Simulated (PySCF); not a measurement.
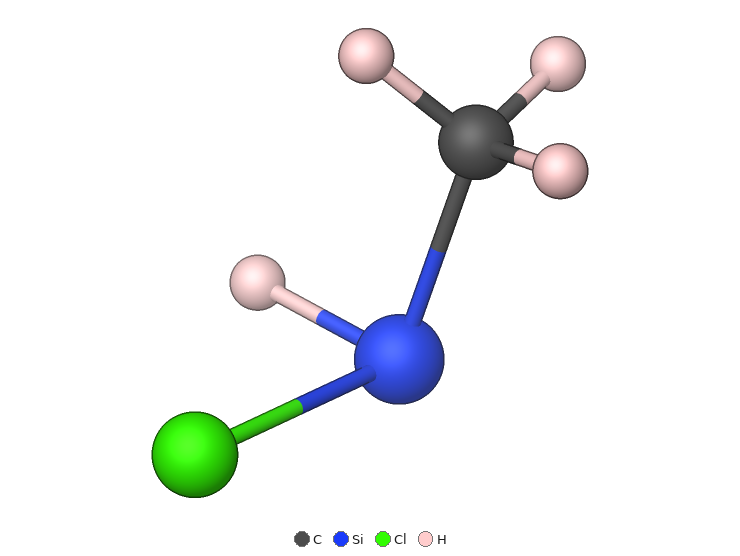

State: charge −1, singlet. The computed structure is the end point of a GFN2-xTB optimisation. No frequency run is at hand to confirm it as a minimum. Properties computed with PBE0/def2-SVPD, gas phase (PySCF 2.14.0).

Predict the main results.

The species is CH4ClSi(-) (`C[SiH-]Cl`).
- HOMO energy (Kohn–Sham orbital): −0.16 eV
- mean static polarisability: 82.4 bohr³

The geometry is semi-empirical. Around Si such bond lengths and angles can be off by a tenth of an ångström or more and by several degrees, and values that hang on the shape move with them.

The TDDFT PBE0/def2-SVPD run behind this (7 atoms in its input) took 4 s (wall time) on one thread (processor not recorded).
